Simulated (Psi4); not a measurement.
**Property calculation, with input and output: SiClOF₂**

The run: property calculation of SiClOF₂, multiplicity 2. Method and program: HF/cc-pVTZ, UHF (Psi4 1.11).

The geometry comes from this level: PBE0-D4/def2-TZVP.

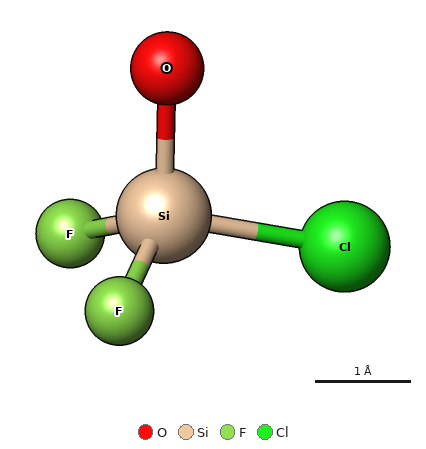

Fig. 1: The input geometry (ball-and-stick view, seen at a tilt). Bond lengths as drawn: Cl–Si 2.01 Å, F–Si 1.57 Å and O–Si 1.64 Å.

**Input file (calc.in)**
```
memory 1600 MB

molecule {
  0 2
  O     -0.32711159     0.09202966     3.06589166
  Si     0.13417055    -0.17423275     0.01058247
  F     -0.70789141    -2.82192802    -1.02555437
  F      2.98897981     0.14059562    -0.72546586
  Cl    -1.99385003     2.62426267    -1.40368857
  units bohr
  symmetry c1
}

set {
  basis     cc-pVTZ
  reference uhf
  puream    true
  scf_type  df
  maxiter   100
}

result, w = energy('hf', return_wfn=True)
oeprop(w, 'DIPOLE', 'QUADRUPOLE', 'MULLIKEN_CHARGES', 'LOWDIN_CHARGES', title='HF')
print_variables()
```

Command:
```bash
psi4 -i calc.in -o calc.out -n 1
```

**Log**
```
Psi4 1.11 release

   => Loading Basis Set <=

    Name: CC-PVTZ
    Role: ORBITAL
    Keyword: BASIS

         ---------------------------------------------------------
                                   SCF
                              UHF Reference
                        1 Threads,   1525 MiB Core
         ---------------------------------------------------------

  ==> Geometry <==

    Molecular point group: c1
    Full point group: C1

    Geometry (in Bohr), charge = 0, multiplicity = 2:

       Center              X                  Y                   Z               Mass
    ------------   -----------------  -----------------  -----------------  -----------------
         O           -0.088830002056    -0.228003951231     3.348241006663    15.994914619570
         SI           0.372452137944    -0.494266361231     0.292931816663    27.976926534650
         F           -0.469609822056    -3.141961631231    -0.743205023337    18.998403162730
         F            3.227261397944    -0.179437991231    -0.443116513337    18.998403162730
         CL          -1.755568442056     2.304229058769    -1.121339223337    34.968852682000

  Running in c1 symmetry.

  Rotational constants: A =      0.13944  B =      0.08390  C =      0.08347 [cm^-1]
  Rotational constants: A =   4180.15864  B =   2515.11480  C =   2502.41949 [MHz]
  Nuclear repulsion =  309.297036903644539

  Charge       = 0
  Multiplicity = 2
  Electrons    = 57
  Nalpha       = 29
  Nbeta        = 28

  ==> Algorithm <==

  SCF Algorithm Type is DF.
  DIIS enabled.
  MOM disabled.
  Fractional occupation disabled.
  Guess Type is SAD.
  Energy threshold   = 1.00e-06
  Density threshold  = 1.00e-06
  Integral threshold = 1.00e-12

  ==> Primary Basis <==

  Basis Set: CC-PVTZ
    Blend: CC-PVTZ
    Number of shells: 54
    Number of basis functions: 158
    Number of Cartesian functions: 183
    Spherical Harmonics?: true
    Max angular momentum: 3

   => Loading Basis Set <=

    Name: (CC-PVTZ AUX)
    Role: JKFIT
    Keyword: DF_BASIS_SCF

  ==> Integral Setup <==

  DFHelper Memory: AOs need 0.095 GiB; user supplied 1.118 GiB.
  SCF_SUBTYPE=INCORE selected. In-core MEM_DF algorithm will be used.
  Using in-core AOs.

  ==> MemDFJK: Density-Fitted J/K Matrices <==

    J tasked:                   Yes
    K tasked:                   Yes
    wK tasked:                   No
    Memory [MiB]:              1144
    Algorithm:                 Core
    Schwarz Cutoff:           1E-12
    Mask sparsity (%):       1.2017
    Fitting Condition:        1E-10

   => Auxiliary Basis Set <=

  Basis Set: (CC-PVTZ AUX)
    Blend: CC-PVTZ-JKFIT
    Number of shells: 149
    Number of basis functions: 479
    Number of Cartesian functions: 578
    Spherical Harmonics?: true
    Max angular momentum: 4

  Minimum eigenvalue in the overlap matrix is 3.2893214951E-03.
  Reciprocal condition number of the overlap matrix is 7.4999380909E-04.
    Using symmetric orthogonalization.

  ==> Pre-Iterations <==

  SCF Guess: Superposition of Atomic Densities via on-the-fly atomic UHF (no occupation information).

   -------------------------
    Irrep   Nso     Nmo
   -------------------------
     A        158     158
   -------------------------
    Total     158     158
   -------------------------

  ==> Iterations <==

                           Total Energy        Delta E     RMS |[F,P]|

   @DF-UHF iter SAD: -1021.41076905520742   -1.02141e+03   0.00000e+00
   @DF-UHF iter   1: -1022.17465915427761   -7.63890e-01   4.42548e-03 DIIS/ADIIS
   @DF-UHF iter   2: -1022.26182456307822   -8.71654e-02   4.55133e-03 DIIS/ADIIS
   @DF-UHF iter   3: -1022.45543110027711   -1.93607e-01   9.00962e-04 DIIS/ADIIS
   @DF-UHF iter   4: -1022.48657072208766   -3.11396e-02   5.46256e-04 DIIS/ADIIS
   @DF-UHF iter   5: -1022.50000554577855   -1.34348e-02   2.55075e-04 DIIS/ADIIS
   @DF-UHF iter   6: -1022.50304985266337   -3.04431e-03   1.20844e-04 DIIS/ADIIS
   @DF-UHF iter   7: -1022.50389531285919   -8.45460e-04   7.57800e-05 DIIS
   @DF-UHF iter   8: -1022.50428102314299   -3.85710e-04   5.19239e-05 DIIS
   @DF-UHF iter   9: -1022.50456092722641   -2.79904e-04   3.94583e-05 DIIS
   @DF-UHF iter  10: -1022.50479472074835   -2.33794e-04   2.55165e-05 DIIS
   @DF-UHF iter  11: -1022.50490470352076   -1.09983e-04   9.30188e-06 DIIS
   @DF-UHF iter  12: -1022.50491352375445   -8.82023e-06   2.95833e-06 DIIS
   @DF-UHF iter  13: -1022.50491416819125   -6.44437e-07   1.57581e-06 DIIS
   @DF-UHF iter  14: -1022.50491424062602   -7.24348e-08   4.25266e-07 DIIS
  Energy and wave function converged.

  ==> Post-Iterations <==

   @Spin Contamination Metric:   6.365410226E-03
   @S^2 Expected:                7.500000000E-01
   @S^2 Observed:                7.563654102E-01
   @S   Expected:                5.000000000E-01
   @S   Observed:                5.000000000E-01

    Orbital Energies [Eh]
    ---------------------

    Alpha Occupied:

       1A   -104.870494     2A    -68.930790     3A    -26.333998
       4A    -26.333944     5A    -20.666123     6A    -10.597551
       7A     -8.064471     8A     -8.063033     9A     -8.062636
      10A     -6.265742    11A     -4.374618    12A     -4.374280
      13A     -4.373576    14A     -1.651040    15A     -1.629390
      16A     -1.418498    17A     -1.144314    18A     -0.826771
      19A     -0.760558    20A     -0.739992    21A     -0.735459
      22A     -0.706547    23A     -0.700937    24A     -0.683258
      25A     -0.661125    26A     -0.602550    27A     -0.586646
      28A     -0.512063    29A     -0.511885

    Alpha Virtual:

      30A      0.154883    31A      0.194576    32A      0.204331
      33A      0.211206    34A      0.274984    35A      0.335810
      36A      0.341417    37A      0.365487    38A      0.431803
      39A      0.453122    40A      0.459700    41A      0.510801
      42A      0.516173    43A      0.577374    44A      0.597164
      45A      0.649620    46A      0.675859    47A      0.705776
      48A      0.731002    49A      0.776835    50A      0.822000
      51A      0.823711    52A      0.864574    53A      0.866165
      54A      0.960177    55A      0.963251    56A      1.005907
      57A      1.064330    58A      1.093013    59A      1.096282
      60A      1.154851    61A      1.238387    62A      1.249127
      63A      1.254725    64A      1.283667    65A      1.333904
      66A      1.344014    67A      1.356658    68A      1.399655
      69A      1.427645    70A      1.451629    71A      1.538600
      72A      1.592361    73A      1.659588    74A      1.742312
      75A      1.825650    76A      1.905418    77A      1.962253
      78A      2.131608    79A      2.160819    80A      2.230038
      81A      2.232914    82A      2.264610    83A      2.273889
      84A      2.304924    85A      2.310295    86A      2.356169
      87A      2.367416    88A      2.391396    89A      2.459981
      90A      2.478437    91A      2.499633    92A      2.530988
      93A      2.537639    94A      2.568439    95A      2.569591
      96A      2.612061    97A      2.799070    98A      2.801279
      99A      2.842569   100A      2.878786   101A      2.904918
     102A      2.930550   103A      2.952934   104A      2.993520
     105A      3.007256   106A      3.074043   107A      3.195616
     108A      3.459613   109A      4.119549   110A      4.183679
     111A      4.241093   112A      5.028408   113A      5.201968
     114A      5.206235   115A      5.214345   116A      5.223278
     117A      5.336207   118A      5.462540   119A      5.474211
     120A      5.517729   121A      5.537385   122A      5.589683
     123A      5.618643   124A      5.672539   125A      5.810282
     126A      5.903058   127A      6.694980   128A      6.699660
     129A      6.993087   130A      7.025591   131A      7.179116
     132A      7.328117   133A      7.341246   134A      7.352858
     135A      7.354569   136A      7.358256   137A      7.360900
     138A      7.379529   139A      7.390656   140A      7.408789
     141A      7.412735   142A      7.420124   143A      7.436804
     144A      7.466815   145A      7.482709   146A      8.877051
     147A      8.887926   148A      8.895566   149A      8.926135
     150A      9.102259   151A      9.194463   152A      9.223934
     153A      9.261582   154A      9.314368   155A      9.365006
     156A      9.417320   157A     11.643796   158A     11.696438

    Beta Occupied:

       1A   -104.870019     2A    -68.931243     3A    -26.334008
       4A    -26.333953     5A    -20.628758     6A    -10.597047
       7A     -8.063533     8A     -8.062371     9A     -8.061792
      10A     -6.266435    11A     -4.375010    12A     -4.374720
      13A     -4.374636    14A     -1.650823    15A     -1.629411
      16A     -1.263857    17A     -1.138425    18A     -0.823078
      19A     -0.760336    20A     -0.733172    21A     -0.727175
      22A     -0.699790    23A     -0.682762    24A     -0.643043
      25A     -0.579708    26A     -0.560585    27A     -0.511604
      28A     -0.509583

    Beta Virtual:

      29A      0.020650    30A      0.159631    31A      0.206407
      32A      0.207231    33A      0.238140    34A      0.279416
      35A      0.340659    36A      0.341751    37A      0.379973
      38A      0.437442    39A      0.454292    40A      0.465292
      41A      0.512085    42A      0.541676    43A      0.577280
      44A      0.602198    45A      0.659325    46A      0.679774
      47A      0.708490    48A      0.738048    49A      0.784360
      50A      0.830236    51A      0.851122    52A      0.872942
      53A      0.917830    54A      0.964884    55A      0.978395
      56A      1.006098    57A      1.074008    58A      1.095476
      59A      1.096888    60A      1.162631    61A      1.244572
      62A      1.249868    63A      1.256946    64A      1.289037
      65A      1.341523    66A      1.349236    67A      1.378074
      68A      1.417008    69A      1.435936    70A      1.452603
      71A      1.549129    72A      1.600540    73A      1.681216
      74A      1.775085    75A      1.872719    76A      1.931448
      77A      1.973322    78A      2.135044    79A      2.196568
      80A      2.230572    81A      2.234396    82A      2.265150
      83A      2.279035    84A      2.306149    85A      2.311915
      86A      2.361317    87A      2.368445    88A      2.393658
      89A      2.463359    90A      2.482731    91A      2.518021
      92A      2.533585    93A      2.541313    94A      2.568728
      95A      2.572671    96A      2.629870    97A      2.799267
      98A      2.803697    99A      2.844356   100A      2.881123
     101A      2.906032   102A      2.930764   103A      2.954311
     104A      2.997150   105A      3.007605   106A      3.076102
     107A      3.195616   108A      3.461172   109A      4.207943
     110A      4.233157   111A      4.274051   112A      5.043054
     113A      5.202657   114A      5.207131   115A      5.214971
     116A      5.225042   117A      5.345503   118A      5.508242
     119A      5.532382   120A      5.545445   121A      5.586698
     122A      5.635297   123A      5.636822   124A      5.685653
     125A      5.813927   126A      5.913412   127A      6.783853
     128A      6.789349   129A      7.040386   130A      7.073037
     131A      7.205046   132A      7.328266   133A      7.341416
     134A      7.353225   135A      7.354622   136A      7.358462
     137A      7.361130   138A      7.379668   139A      7.390812
     140A      7.409572   141A      7.412823   142A      7.420526
     143A      7.438527   144A      7.467349   145A      7.485949
     146A      8.877130   147A      8.888010   148A      8.897646
     149A      8.930244   150A      9.112963   151A      9.194396
     152A      9.224055   153A      9.263579   154A      9.315694
     155A      9.365002   156A      9.439298   157A     11.643842
     158A     11.696515

    Final Occupation by Irrep:
              A
    DOCC [    28 ]
    SOCC [     1 ]
    NA   [    29 ]
    NB   [    28 ]

  @DF-UHF Final Energy: -1022.50491424062602

   => Energetics <=

    Nuclear Repulsion Energy =            309.2970369036445391
    One-Electron Energy =               -2034.2347266988913361
    Two-Electron Energy =                 702.4327755546207754
    Total Energy =                      -1022.5049142406260216

  UHF NO Occupations:
  HONO-2 :   27  A 1.9993706
  HONO-1 :   28  A 1.9981886
  HONO-0 :   29  A 1.0000000
  LUNO+0 :   30  A 0.0018114
  LUNO+1 :   31  A 0.0006294
  LUNO+2 :   32  A 0.0004168
  LUNO+3 :   33  A 0.0003160

Computation Completed

Properties will be evaluated at   0.000000,   0.000000,   0.000000 [a0]

Properties computed using the SCF density matrix

 Multipole Moments:

 ------------------------------------------------------------------------------------
     Multipole            Electronic (a.u.)      Nuclear  (a.u.)        Total (a.u.)
 ------------------------------------------------------------------------------------

 L = 1.  Multiply by 2.5417464519 to convert [e a0] to [Debye]
 Dipole X            :          0.4642644           -0.5221094           -0.0578450
 Dipole Y            :         -0.4530224            0.5355367            0.0825143
 Dipole Z            :         -1.2438246            1.1473129           -0.0965118
 Magnitude           :                                                    0.1395320

 ------------------------------------------------------------------------------------

	total time  =          3 seconds =       0.05 minutes

Properties will be evaluated at   0.000000,   0.000000,   0.000000 [a0]

Properties computed using the HF density matrix

 Multipole Moments:

 ------------------------------------------------------------------------------------
     Multipole            Electronic (a.u.)      Nuclear  (a.u.)        Total (a.u.)
 ------------------------------------------------------------------------------------

 L = 1.  Multiply by 2.5417464519 to convert [e a0] to [Debye]
 Dipole X            :          0.4642644           -0.5221094           -0.0578450
 Dipole Y            :         -0.4530224            0.5355367            0.0825143
 Dipole Z            :         -1.2438246            1.1473129           -0.0965118
 Magnitude           :                                                    0.1395320

 L = 2.  Multiply by 1.3450342976 to convert [e a0^2] to [Debye ang]
 Quadrupole XX       :       -180.4737139          150.1213096          -30.3524044
 Quadrupole XY       :         62.2826709          -63.1165554           -0.8338846
 Quadrupole XZ       :        -22.1866458           22.8847129            0.6980672
 Quadrupole YY       :       -213.0688806          183.2341801          -29.8347005
 Quadrupole YZ       :         29.4354770          -30.3275850           -0.8921080
 Quadrupole ZZ       :       -149.7630704          119.0012511          -30.7618193
 Traceless XX        :          0.6281744           -0.6642707           -0.0360963
 Traceless YY        :        -31.9669923           32.4485999            0.4816076
 Traceless ZZ        :         31.3388179          -31.7843292           -0.4455113

 ------------------------------------------------------------------------------------
  Mulliken Charges: (a.u.)
   Center  Symbol    Alpha    Beta     Spin     Total
       1     O     4.62536  3.62244  1.00292 -0.24780
       2    SI     6.45227  6.48097 -0.02870  1.06676
       3     F     4.65744  4.65726  0.00018 -0.31471
       4     F     4.65738  4.65720  0.00018 -0.31458
       5    CL     8.60755  8.58212  0.02542 -0.18967

   Total alpha = 29.00000, Total beta = 28.00000, Total charge =  0.00000

  Lowdin Charges: (a.u.)
   Center  Symbol    Alpha    Beta     Spin     Total
       1     O     4.40875  3.48128  0.92746  0.10997
       2    SI     7.30819  7.25986  0.04832 -0.56805
       3     F     4.45102  4.45110 -0.00008  0.09787
       4     F     4.45091  4.45099 -0.00008  0.09809
       5    CL     8.38113  8.35675  0.02437  0.26212

  Total alpha = 29.00000, Total beta = 28.00000, Total charge = -0.00000

  Variable Map:
  ----------------------------------------------------------------------------
  "CURRENT ENERGY"           =>   -1022.504914240626
  "CURRENT REFERENCE ENERGY" =>   -1022.504914240626
  "DD SOLVATION ENERGY"      =>       0.000000000000
  "HF KINETIC ENERGY"        =>    1022.292944527701
  "HF POTENTIAL ENERGY"      =>   -2044.797858768327
  "HF TOTAL ENERGY"          =>   -1022.504914240626
  "HF VIRIAL RATIO"          =>       2.000207347330
  "NUCLEAR REPULSION ENERGY" =>     309.297036903645
  "ONE-ELECTRON ENERGY"      =>   -2034.234726698891
  "PCM POLARIZATION ENERGY"  =>       0.000000000000
  "PE ENERGY"                =>       0.000000000000
  "SCF ITERATION ENERGY"     =>   -1022.504914240626
  "SCF ITERATIONS"           =>      14.000000000000
  "SCF TOTAL ENERGY"         =>   -1022.504914240626
  "TWO-ELECTRON ENERGY"      =>     702.432775554621

  Array Variable Map:
  ----------------------------------------------------------------------------
  "CURRENT DIPOLE"           =>      -0.057845018573 ... -0.096511781757 1 by 3
  "HF DIPOLE"                =>      -0.057845018573 ... -0.096511781757 1 by 3
  "HF QUADRUPOLE"            =>     -30.352404352671 ... -30.761819343734 1 by 6
  "SCF DIPOLE"               =>      -0.057845018573 ... -0.096511781757 1 by 3
  "SCF TOTAL ENERGIES"       =>   -1021.410769055207 ... -1022.504914240626 1 by 15

    Psi4 run time: 0:00:02.64
```

**Summary**

- outcome: converged
- total energy: −1022.504914 hartree
- basis functions: 158
- ⟨S²⟩: 0.756
- dipole moment: 0.35 D
- hardware: 1 thread of Intel Xeon (Granite Rapids), 16 GiB of memory available, shared host
- wall time: 3.6 s
- peak memory: 0.37 GiB
